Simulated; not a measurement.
# MgI₂: infrared and Raman lines

MgI₂ (space group Fm3̄m, No. 225), a = 7.415 Å. The modes were computed with PBEsol by linear response (a plane-wave cutoff of 420 eV and 8 × 8 × 8 k-points), at the computed lattice constants. Each line is drawn with a width of 4 cm⁻¹, chosen for the plot; the lines are those of transverse modes, and the longitudinal ones of polar modes lie higher.

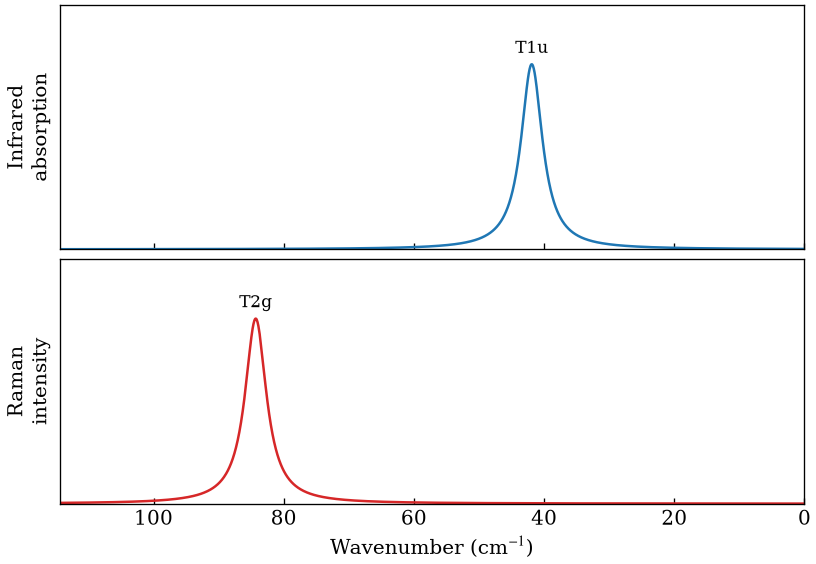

**At which wavenumber is the strongest infrared line?** 41.9 cm⁻¹.

**How many lines does the infrared spectrum show, counting those above 3 % of the strongest?** One, although there are 6 optical modes at the zone centre.

**Is there a mode that shows in both spectra, and what does that say about the crystal?** No. That fits a crystal with a centre of inversion.

| frequency (cm⁻¹) | modes | symmetry | infrared (strongest = 100) | Raman (strongest = 100) |
| --- | --- | --- | --- | --- |
| 41.9 | 3 | T1u | 100 | 0 |
| 84.3 | 3 | T2g | 0 | 100 |

Away from the zone centre this structure has imaginary frequencies with PBEsol, so it isn't stable at this level.

This is a hypothetical crystal: its structure was drawn up for calculations, not measured.

The run (DFPT phonons and Raman tensors, PBEsol, MgI2, 3 atoms, k-mesh 8×8×8, cutoff 420 eV) took 2.3 min on 4 threads of Intel Xeon Platinum 8488C (Sapphire Rapids), shared host.
